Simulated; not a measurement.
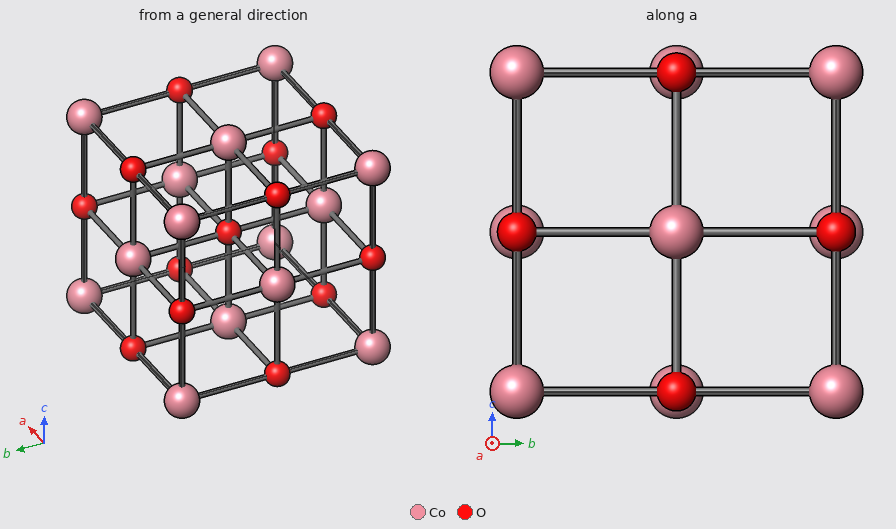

Figure: ball-and-stick view from a general direction and along the a axis. The conventional unit cell is drawn as a box.

Edges and angles: a = 4.211 Å, b = 4.211 Å, c = 4.211 Å, α = 90.00°, β = 90.00°, γ = 90.00°.

Find the formula by counting the atoms in the cell.

Answer. CoO. The cell holds 4 Co, 4 O, counting shared atoms by their share.

Give the crystal system and centring.

Answer. Face-centred cubic.

State the space group and its number.

Answer. Fm-3m (No. 225), with Co on 4a and O on 4b.

Structure type?

Answer. Rock salt (NaCl type).

What are the neighbours of O?

Answer. Each O has six Co in an octahedral arrangement at about 2.1 Å.

Describe the connectivity.

Answer. The bonds build a three-dimensional framework.

The structure comes from a textbook structure type filled with these elements (whether it is the usual form wasn't checked). The structure drawn was relaxed with the program, DFT r2SCAN, scalar-relativistic, plane waves, PAW.

Timing: the r2SCAN cell relaxation behind this (2 atoms in its input) took 1.8 min of wall time on one thread of Arm Neoverse V2, with a peak memory of 0.58 GiB. The host was shared, so the time is rough. The program was a development build.
